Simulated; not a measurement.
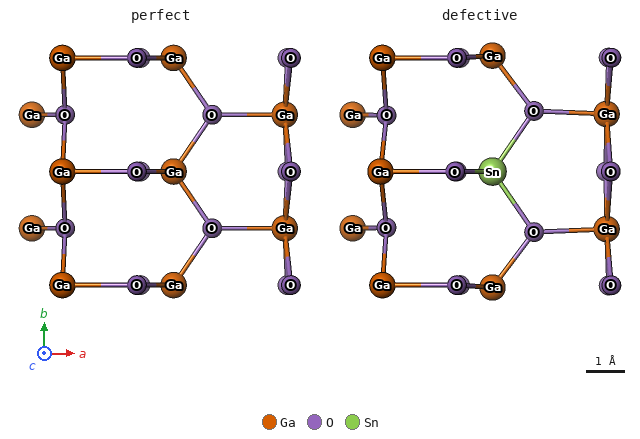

Left: perfect Ga$_{2}$O$_{3}$. Right: the same region with one point defect, after relaxing the atoms in a supercell of 160 sites. A ball-and-stick model of the atoms within 4.6 Å of one point, in a slice 5.0 Å thick across the line of sight, seen along the c axis.

These are results of DFT, PBEsol, PAW, plane waves, not measurements. Settings: plane-wave cutoff 420 eV; k-point mesh 1 × 1 × 1; mesh shifted by (0.25, 0.25, 0.25); collinear spin. Fermi-Dirac smearing of 0.01 eV. The axes drawn are those of the host's conventional cell.

> What kind of defect was made?

A gallium atom is replaced by tin.

The charge state of the cell is 0.

> What does the relaxation do around it?

In the host the Ga atom has 4 O at 1.84 to 1.87 Å; the Sn atom ends with 4 O at 1.96 to 1.99 Å. Of the host's atoms, an oxygen atom moves furthest from its site, by 0.15 Å. The cell's net moment is 0.86 μB.

Run time: the PBEsol relaxation behind this (160 atoms in its input) needed 30 s of wall time on one NVIDIA GB300 GPU, with 8 threads of Arm Neoverse V2. The machine was shared, so the time is rough. The program was a development build.
